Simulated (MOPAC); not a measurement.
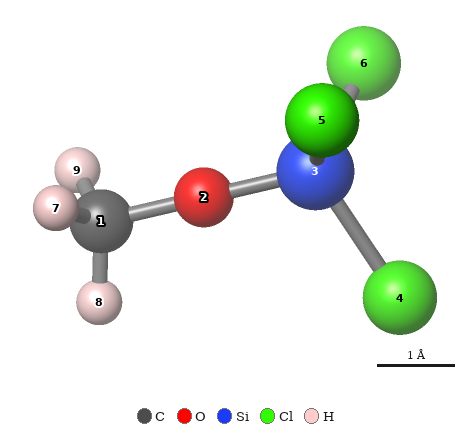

**Figure 1.** The input geometry (ball-and-stick view, seen at a tilt; atoms are numbered from 1 in the order of the input).

Geometry relaxation of CH₃Cl₃OSi (charge +1) (part 1 of 2)

CH₃Cl₃OSi, charge +1, multiplicity 2, computed with PM6-DH+, unrestricted, dispersion DH+ (MOPAC 23.2.5).

The geometry was optimised with PM6-DH+.

Log
```
MOPAC v23.2.5
PM6-DH+ CALCULATION RESULTS

 *  PM6-DH+    - CORRECT DISPERSION AND HYDROGEN BOND TERMS USING PM6-DH+
 *  DOUBLET    - SPIN STATE DEFINED AS A DOUBLET
 *  UHF        - UNRESTRICTED HARTREE-FOCK CALCULATION
 *
 *
 *
 *                 CHARGE ON SYSTEM = +1
 *
 *
 *
 *  THREADS=1  - MULTI-THREADING NOT USED
 *  CYCLES=    - DO A MAXIMUM OF 300 STEPS
 *  GNORM      - EXIT WHEN GRADIENT NORM DROPS BELOW 0.050
 *  AUX        - OUTPUT AUXILIARY INFORMATION
 *  DISP       - PRINT DISPERSION AND HYDROGEN BOND ENERGIES
PM6-DH+ DISP DOUBLET CHARGE=1 UHF CYCLES=300 GNORM=0.05 THREADS=1 AUX(PRECISION=6)
 PM6-DH+ optimise

   ATOM   CHEMICAL          X               Y               Z
  NUMBER   SYMBOL      (ANGSTROMS)     (ANGSTROMS)     (ANGSTROMS)

     1       C          0.60952200  *  -1.29149100  *   0.83979800  *
     2       O          0.21273000  *  -0.18076000  *   0.07304300  *
     3      Si         -0.21960500  *   1.02931000  *  -0.76258800  *
     4      Cl         -1.68065800  *   0.46443100  *  -1.99638100  *
     5      Cl          1.35087400  *   1.67946900  *  -1.80514300  *
     6      Cl         -0.86940400  *   2.45657800  *   0.46899000  *
     7       H          1.66173100  *  -1.49866900  *   0.59455600  *
     8       H         -0.04384800  *  -2.13137400  *   0.56065400  *
     9       H          0.48714400  *  -1.01826000  *   1.89837400  *

          CARTESIAN COORDINATES

    NO.       ATOM           X           Y           Z

     1         C          0.6095     -1.2915      0.8398
     2         O          0.2127     -0.1808      0.0730
     3        Si         -0.2196      1.0293     -0.7626
     4        Cl         -1.6807      0.4644     -1.9964
     5        Cl          1.3509      1.6795     -1.8051
     6        Cl         -0.8694      2.4566      0.4690
     7         H          1.6617     -1.4987      0.5946
     8         H         -0.0438     -2.1314      0.5607
     9         H          0.4871     -1.0183      1.8984

 "Third-Generation Hydrogen-Bonding Corrections for Semiempirical QM Methods and Force Fields"

           Empirical Formula: C H3 O Si Cl3  =     9 atoms

      MOLECULAR POINT GROUP   :   C3v

 DOUBLET STATE CALCULATION

          UHF CALCULATION, NO. OF ALPHA ELECTRONS =   19
                           NO. OF BETA  ELECTRONS =   18

          Geometry optimization using EF

          *********************************************
          *                                           *
          *                 WARNING                   *
          *                                           *
          *********************************************

          Dispersion parameters missing for Silicon

          *********************************************
          *                                           *
          *              END OF WARNING               *
          *                                           *
          *********************************************

          DIAGONAL MATRIX USED AS START HESSIAN
```

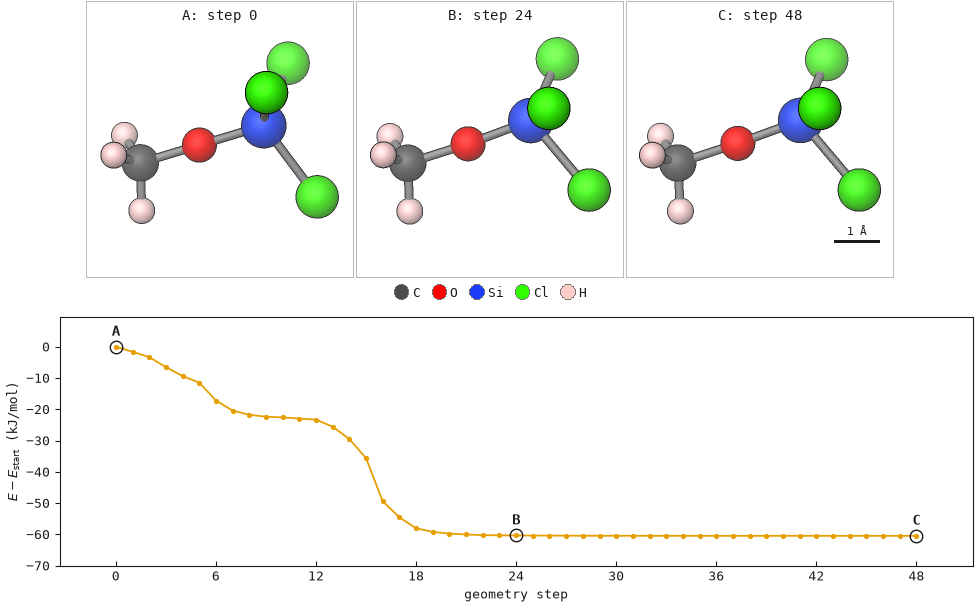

**Figure 2.** Frames of the relaxation (ball-and-stick view, seen at a tilt) above the curves, on which the letters mark them (steps are counted from 0).

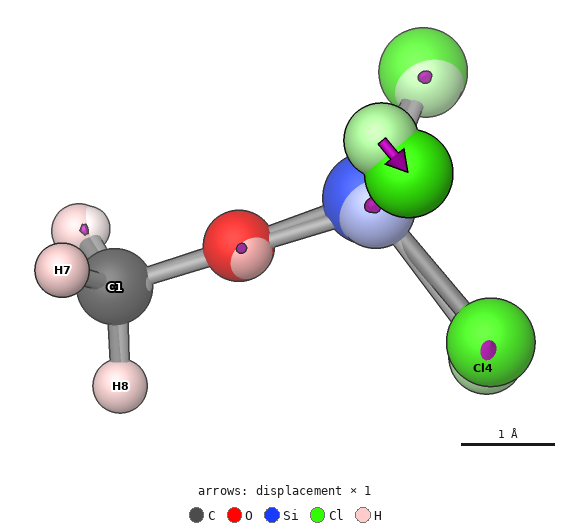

**Figure 3.** Start (faint) and end (solid) with the displacements as pink arrows, at true length (ball-and-stick view, seen at a tilt). The two geometries are laid on each other by the best rigid fit. Over 48 geometry steps the energy falls by 60.5 kJ/mol. The largest force component goes from 0.89 to 0.00078 eV/Å. The largest moves after the best rigid fit, 0.46 Å, are those of Cl4 and Cl5. By element the largest moves are Cl 0.46 Å, Si 0.22 Å, H 0.09 Å, O 0.08 Å, C 0.06 Å. Among the contacts that change: Si3–Cl4 1.994 → 2.083 Å, Si3–Cl6 1.994 → 1.939 Å, C1–O2 1.407 → 1.432 Å, O2–Si3 1.533 → 1.508 Å. Among the angles that change: Cl4–Si3–Cl5 110.2° → 75.8°, Cl4–Si3–Cl6 110.3° → 118.4°, O2–Si3–Cl6 108.7° → 115.7°. (Atoms are counted from 1 in the order of the input.)

```
 CYCLE:     1 TIME:   0.188 TIME LEFT:  2.00D  GRAD.:    36.014 HEAT:  56.31667
 CYCLE:     2 TIME:   0.023 TIME LEFT:  2.00D  GRAD.:    19.266 HEAT:  55.93541
 CYCLE:     3 TIME:   0.016 TIME LEFT:  2.00D  GRAD.:    25.605 HEAT:  55.52320
 CYCLE:     4 TIME:   0.016 TIME LEFT:  2.00D  GRAD.:    33.611 HEAT:  54.76676
 CYCLE:     5 TIME:   0.008 TIME LEFT:  2.00D  GRAD.:    58.258 HEAT:  54.07390
 CYCLE:     6 TIME:   0.008 TIME LEFT:  2.00D  GRAD.:    55.346 HEAT:  53.58164
 CYCLE:     7 TIME:   0.008 TIME LEFT:  2.00D  GRAD.:    30.765 HEAT:  52.20445
 CYCLE:     8 TIME:   0.016 TIME LEFT:  2.00D  GRAD.:    25.943 HEAT:  51.43634
 CYCLE:     9 TIME:   0.008 TIME LEFT:  2.00D  GRAD.:    19.398 HEAT:  51.11541
 CYCLE:    10 TIME:   0.008 TIME LEFT:  2.00D  GRAD.:     7.063 HEAT:  50.96725
 CYCLE:    11 TIME:   0.008 TIME LEFT:  2.00D  GRAD.:     5.320 HEAT:  50.91645
 CYCLE:    12 TIME:   0.008 TIME LEFT:  2.00D  GRAD.:     6.735 HEAT:  50.83039
 CYCLE:    13 TIME:   0.008 TIME LEFT:  2.00D  GRAD.:     7.624 HEAT:  50.73945
 CYCLE:    14 TIME:   0.016 TIME LEFT:  2.00D  GRAD.:    16.835 HEAT:  50.20998
 CYCLE:    15 TIME:   0.016 TIME LEFT:  2.00D  GRAD.:    24.795 HEAT:  49.26076
 CYCLE:    16 TIME:   0.008 TIME LEFT:  2.00D  GRAD.:    29.027 HEAT:  47.80265
 CYCLE:    17 TIME:   0.008 TIME LEFT:  2.00D  GRAD.:    31.216 HEAT:  44.51281
 CYCLE:    18 TIME:   0.016 TIME LEFT:  2.00D  GRAD.:    31.185 HEAT:  43.27756
 CYCLE:    19 TIME:   0.016 TIME LEFT:  2.00D  GRAD.:    24.831 HEAT:  42.44003
 CYCLE:    20 TIME:   0.023 TIME LEFT:  2.00D  GRAD.:    14.592 HEAT:  42.16737
 CYCLE:    21 TIME:   0.008 TIME LEFT:  2.00D  GRAD.:     9.938 HEAT:  42.03598
 CYCLE:    22 TIME:   0.008 TIME LEFT:  2.00D  GRAD.:     6.821 HEAT:  41.96551
 CYCLE:    23 TIME:   0.008 TIME LEFT:  2.00D  GRAD.:     6.369 HEAT:  41.92249
 CYCLE:    24 TIME:   0.008 TIME LEFT:  2.00D  GRAD.:     1.861 HEAT:  41.89700
 CYCLE:    25 TIME:   0.008 TIME LEFT:  2.00D  GRAD.:     1.568 HEAT:  41.89202
 CYCLE:    26 TIME:   0.008 TIME LEFT:  2.00D  GRAD.:     1.542 HEAT:  41.88532
 CYCLE:    27 TIME:   0.016 TIME LEFT:  2.00D  GRAD.:     1.552 HEAT:  41.88003
 CYCLE:    28 TIME:   0.008 TIME LEFT:  2.00D  GRAD.:     1.489 HEAT:  41.87432
 CYCLE:    29 TIME:   0.008 TIME LEFT:  2.00D  GRAD.:     1.071 HEAT:  41.87057
 CYCLE:    30 TIME:   0.008 TIME LEFT:  2.00D  GRAD.:     0.626 HEAT:  41.86896
 CYCLE:    31 TIME:   0.008 TIME LEFT:  2.00D  GRAD.:     0.504 HEAT:  41.86830
 CYCLE:    32 TIME:   0.008 TIME LEFT:  2.00D  GRAD.:     0.530 HEAT:  41.86780
 CYCLE:    33 TIME:   0.008 TIME LEFT:  2.00D  GRAD.:     0.548 HEAT:  41.86730
 CYCLE:    34 TIME:   0.008 TIME LEFT:  2.00D  GRAD.:     0.617 HEAT:  41.86660
 CYCLE:    35 TIME:   0.008 TIME LEFT:  2.00D  GRAD.:     0.522 HEAT:  41.86614
 CYCLE:    36 TIME:   0.008 TIME LEFT:  2.00D  GRAD.:     0.665 HEAT:  41.86527
 CYCLE:    37 TIME:   0.016 TIME LEFT:  2.00D  GRAD.:     0.469 HEAT:  41.86486
 CYCLE:    38 TIME:   0.008 TIME LEFT:  2.00D  GRAD.:     0.333 HEAT:  41.86440
 CYCLE:    39 TIME:   0.008 TIME LEFT:  2.00D  GRAD.:     0.206 HEAT:  41.86411
 CYCLE:    40 TIME:   0.008 TIME LEFT:  2.00D  GRAD.:     0.197 HEAT:  41.86411
 CYCLE:    41 TIME:   0.008 TIME LEFT:  2.00D  GRAD.:     0.106 HEAT:  41.86394
 CYCLE:    42 TIME:   0.008 TIME LEFT:  2.00D  GRAD.:     0.099 HEAT:  41.86393
 CYCLE:    43 TIME:   0.008 TIME LEFT:  2.00D  GRAD.:     0.092 HEAT:  41.86391
 CYCLE:    44 TIME:   0.008 TIME LEFT:  2.00D  GRAD.:     0.139 HEAT:  41.86388
 CYCLE:    45 TIME:   0.008 TIME LEFT:  2.00D  GRAD.:     0.109 HEAT:  41.86382
 CYCLE:    46 TIME:   0.008 TIME LEFT:  2.00D  GRAD.:     0.739 HEAT:  41.86605
 CYCLE:    47 TIME:   0.016 TIME LEFT:  2.00D  GRAD.:     0.068 HEAT:  41.86369
 CYCLE:    48 TIME:   0.008 TIME LEFT:  2.00D  GRAD.:     0.055 HEAT:  41.86367
 CYCLE:    49 TIME:   0.008 TIME LEFT:  2.00D  GRAD.:     0.042 HEAT:  41.86365

     GRADIENT =  0.04168 IS LESS THAN CUTOFF =  0.05000

 -------------------------------------------------------------------------------
 PM6-DH+ DISP DOUBLET CHARGE=1 UHF CYCLES=300 GNORM=0.05 THREADS=1 AUX(PRECISION=6)
 PM6-DH+ optimise

     GEOMETRY OPTIMISED USING EIGENVECTOR FOLLOWING (EF).
     SCF FIELD WAS ACHIEVED

                              PM6-DH+ CALCULATION

          FINAL HEAT OF FORMATION =         41.86365 KCAL/MOL =     175.15749 KJ/MOL

          TOTAL ENERGY            =     -29669.90964 KCAL/MOL = ELECTRONIC ENERGY + CORE-CORE REPULSION
          ENERGY OF ATOMS         =      29712.80015 KCAL/MOL
                              SUM =         42.89051 KCAL/MOL
          DISPERSION ENERGY       =         -1.02686 KCAL/MOL
                              SUM =         41.86365 KCAL/MOL = FINAL HEAT OF FORMATION

          TOTAL ENERGY            =      -1286.60905 EV
          ELECTRONIC ENERGY       =      -4098.25376 EV
          CORE-CORE REPULSION     =       2811.64470 EV
          COSMO AREA              =        156.23 SQUARE ANGSTROMS
          COSMO VOLUME            =        151.25 CUBIC ANGSTROMS

          GRADIENT NORM           =          0.04168          =       0.01389 PER ATOM
          IONIZATION POTENTIAL    =         16.005171 EV
          ALPHA SOMO LUMO (EV)    =        -16.101 -6.138
          BETA  SOMO LUMO (EV)    =        -16.005 -8.760
          NO. OF ALPHA ELECTRONS  =         19
          NO. OF BETA  ELECTRONS  =         18
          MOLECULAR WEIGHT        =        165.4786         POINT GROUP:  Cs

          MOLECULAR DIMENSIONS (Angstroms)

            Atom       Atom       Distance
            H     9   Cl     4     4.91686
            H     8   Cl     6     4.32752
           Cl     6   Cl     5     2.53496

          SCF CALCULATIONS        =         55

          WALL-CLOCK TIME         =      0.687 SECONDS
          COMPUTATION TIME        =      0.620 SECONDS

   ATOM   CHEMICAL          X               Y               Z
  NUMBER   SYMBOL      (ANGSTROMS)     (ANGSTROMS)     (ANGSTROMS)

     1       C          0.62631524  *  -1.34508234  *   0.92148706  *
     2       O          0.21013963  *  -0.19045203  *   0.18394767  *
     3      Si         -0.24661009  *   1.06138651  *  -0.52221616  *
     4      Cl         -1.34144271  *   0.60061113  *  -2.23320292  *
     5      Cl          1.03269188  *   1.54573837  *  -2.09313629  *
     6      Cl         -0.88304776  *   2.48959345  *   0.62396273  *
     7       H          1.67607350  *  -1.53376353  *   0.64749023  *
     8       H         -0.03574389  *  -2.17068269  *   0.61695198  *
     9       H          0.51577432  *  -1.09990211  *   1.98989411  *

                             CARTESIAN COORDINATES

   1    C        0.626315237    -1.345082340     0.921487065
   2    O        0.210139634    -0.190452026     0.183947672
   3   Si       -0.246610089     1.061386505    -0.522216160
   4   Cl       -1.341442714     0.600611134    -2.233202921
   5   Cl        1.032691885     1.545738371    -2.093136294
   6   Cl       -0.883047760     2.489593449     0.623962734
   7    H        1.676073501    -1.533763525     0.647490234
   8    H       -0.035743888    -2.170682688     0.616951981
   9    H        0.515774324    -1.099902112     1.989894111

           Empirical Formula: C H3 O Si Cl3  =     9 atoms

      MOLECULAR POINT GROUP   :   Cs

          ALPHA EIGENVALUES
 -35.57769 -32.22550 -31.63148 -30.61754 -30.02398 -23.86573 -21.62553 -21.37551
 -21.22267 -19.43417 -18.43082 -18.12833 -17.78582 -17.26534 -17.20592 -16.86868
 -16.31639 -16.14523 -16.10054  -6.13823  -4.55210  -4.29752  -4.11772  -3.38978
  -3.21964  -2.85604  -2.79300  -2.32051   0.68827   0.99809   1.01189   1.41374
  77.24616  77.59901  77.84967  78.71850  78.78466  78.80438  79.51393  79.55904
  79.74972  79.98998  81.14423  81.32377  81.33445  81.63880  81.66734

           BETA EIGENVALUES
 -35.56767 -30.90183 -30.08364 -29.65056 -28.88996 -23.64204 -21.47433 -21.35189
 -20.83739 -18.67015 -18.13022 -17.69162 -17.32157 -17.11743 -17.00736 -16.68512
 -16.02799 -16.00517  -8.76042  -6.05750  -4.49282  -4.18101  -4.08887  -3.30287
  -3.20724  -2.83708  -2.78281  -2.31687   0.68431   0.99841   1.01174   1.41302
  77.78680  78.11516  78.51760  78.88684  78.98570  79.41102  79.67616  79.85168
  80.43085  80.65432  81.15461  81.32927  81.38261  81.64913  81.69183

              NET ATOMIC CHARGES AND DIPOLE CONTRIBUTIONS

  ATOM NO.   TYPE          CHARGE      No. of ELECS.   s-Pop       p-Pop       d-Pop
    1          C          -0.089033        4.0890     1.11832     2.97071
    2          O          -0.392001        6.3920     1.59733     4.79468
    3         Si           0.587432        3.4126     0.89559     1.28942     1.22756
    4         Cl           0.163981        6.8360     1.99448     4.83720     0.00434
    5         Cl           0.163947        6.8361     1.99448     4.83723     0.00434
    6         Cl           0.053264        6.9467     1.99224     4.95164     0.00286
    7          H           0.170081        0.8299     0.82992
    8          H           0.170140        0.8299     0.82986
    9          H           0.172189        0.8278     0.82781
 DIPOLE           X         Y         Z       TOTAL
 POINT-CHG.     0.986    -2.619     0.951     2.956
 HYBRID        -0.093     0.265    -0.212     0.352
 SUM            0.894    -2.354     0.740     2.624

          ATOMIC ORBITAL ELECTRON POPULATIONS

     Atom    s        px        py        pz      x^2-y^2     xz        z^2       yz        xy
    1  C   1.11832   1.12270   0.81850   1.02951
    2  O   1.59733   1.68865   1.47612   1.62990
    3 Si   0.89559   0.40582   0.41953   0.46407   0.22042   0.27269   0.20844   0.30116   0.22484
    4 Cl   1.99448   1.43279   1.83873   1.56568   0.00080   0.00123   0.00093   0.00057   0.00081
    5 Cl   1.99448   1.41649   1.83690   1.58384   0.00091   0.00122   0.00076   0.00060   0.00086
    6 Cl   1.99224   1.74676   1.54750   1.65738   0.00054   0.00040   0.00047   0.00091   0.00055
    7  H   0.82992
    8  H   0.82986
    9  H   0.82781

                    (SZ)    =    0.500000
                    (S**2)  =    0.755155

          ATOMIC ORBITAL SPIN POPULATIONS

    Atom   Total    s     px     py     pz   x^2-y^2  xz     z^2    yz     xy
         Atomic
    1  C -0.0009 -0.000 -0.000 -0.001 -0.000
    2  O  0.0028  0.000  0.003  0.001 -0.000
    3 Si -0.0604 -0.009 -0.008 -0.004 -0.016 -0.004 -0.001 -0.013 -0.002 -0.004
    4 Cl  0.5277  0.000  0.431  0.073  0.024 -0.000  0.000 -0.000 -0.000 -0.000
    5 Cl  0.5279  0.000  0.414  0.068  0.046 -0.000  0.000 -0.000  0.000 -0.000
    6 Cl  0.0026  0.000  0.005  0.000 -0.002 -0.000 -0.000 -0.000 -0.000 -0.000
    7  H  0.0002  0.000
    8  H  0.0002  0.000
    9  H -0.0000 -0.000

 *                    *
 * JOB ENDED NORMALLY *
 *                    *

 TOTAL JOB TIME:             0.69 SECONDS

 == MOPAC DONE ==
```

Trajectory as extended XYZ (Å, eV, eV/Å), 24 of the 49 frames kept, from step=0 to step=48
```
9
Properties=species:S:1:pos:R:3:forces:R:3 step=0 energy=2.44212
C     0.6095   -1.2915    0.8398    0.1591  -0.4410   0.3063
O     0.2127   -0.1808    0.0730   -0.3044   0.8870  -0.6011
Si   -0.2196    1.0293   -0.7626    0.1462  -0.7425   0.4003
Cl   -1.6807    0.4644   -1.9964    0.1103   0.2072   0.0363
Cl    1.3509    1.6795   -1.8051   -0.1564   0.1210  -0.0141
Cl   -0.8694    2.4566    0.4690    0.0149   0.0599  -0.1890
H     1.6617   -1.4987    0.5946    0.0682  -0.0278  -0.0052
H    -0.0438   -2.1314    0.5607   -0.0350  -0.0657  -0.0075
H     0.4871   -1.0183    1.8984   -0.0029   0.0018   0.0741
9
Properties=species:S:1:pos:R:3:forces:R:3 step=2 energy=2.40771
C     0.6124   -1.3009    0.8431    0.0027   0.0259   0.1489
O     0.2101   -0.1700    0.0647    0.2296  -0.3514   0.1747
Si   -0.2234    1.0124   -0.7357   -0.8053   0.1406   0.2018
Cl   -1.6758    0.4743   -1.9954    0.3589   0.1567  -0.0338
Cl    1.3471    1.6863   -1.8097    0.0282   0.1245  -0.2289
Cl   -0.8671    2.4536    0.4519    0.1667  -0.0016  -0.1749
H     1.6637   -1.4998    0.5935    0.0520  -0.0234  -0.0054
H    -0.0452   -2.1344    0.5590   -0.0355  -0.0414  -0.0079
H     0.4868   -1.0176    1.9040    0.0026  -0.0300  -0.0745
```
